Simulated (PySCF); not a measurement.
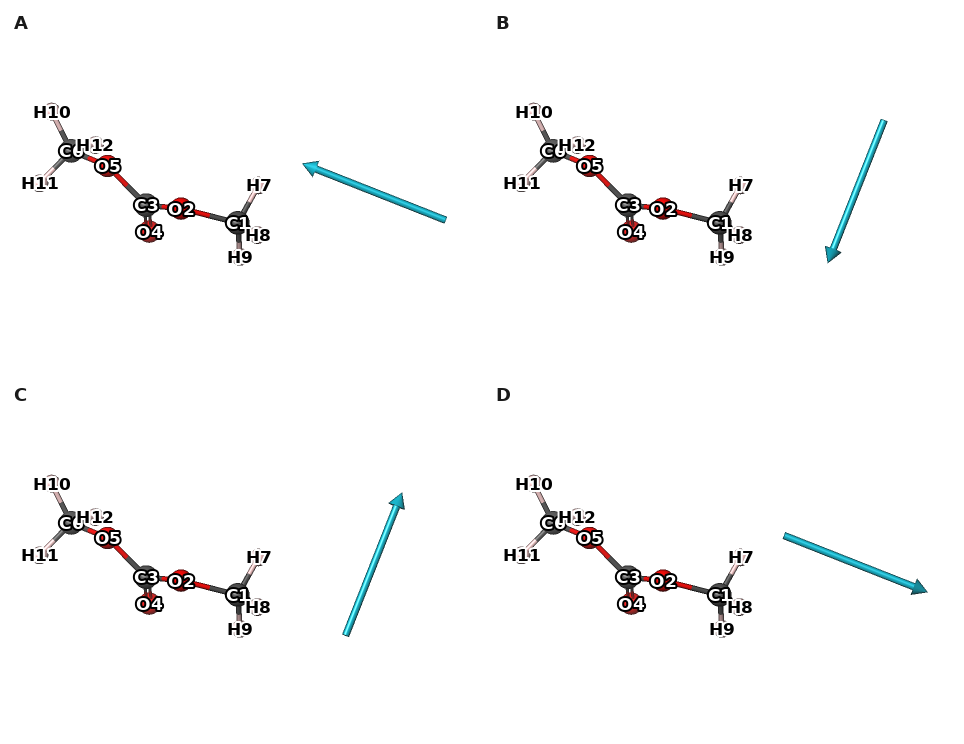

The same molecule four times, each with an arrow. Geometry: an image of a reaction path computed with GFN2-xTB, not a minimum. Level of theory: PBE0/pcSseg-1, gas phase (PySCF 2.14.0).

Question: Which arrow points along the dipole moment, from the negative to the positive end?

Answer: C. The dipole moment is 1.22 D; it points from the side of O4, H9, H11 to the side of H7, H10 (the outermost atoms at the two ends).

The PBE0/pcSseg-1 NMR shielding run behind this (12 atoms in its input) took 8.2 s of wall time on one thread of Arm Neoverse V1, with a peak memory of 0.64 GiB. The host was shared, so the time is rough.
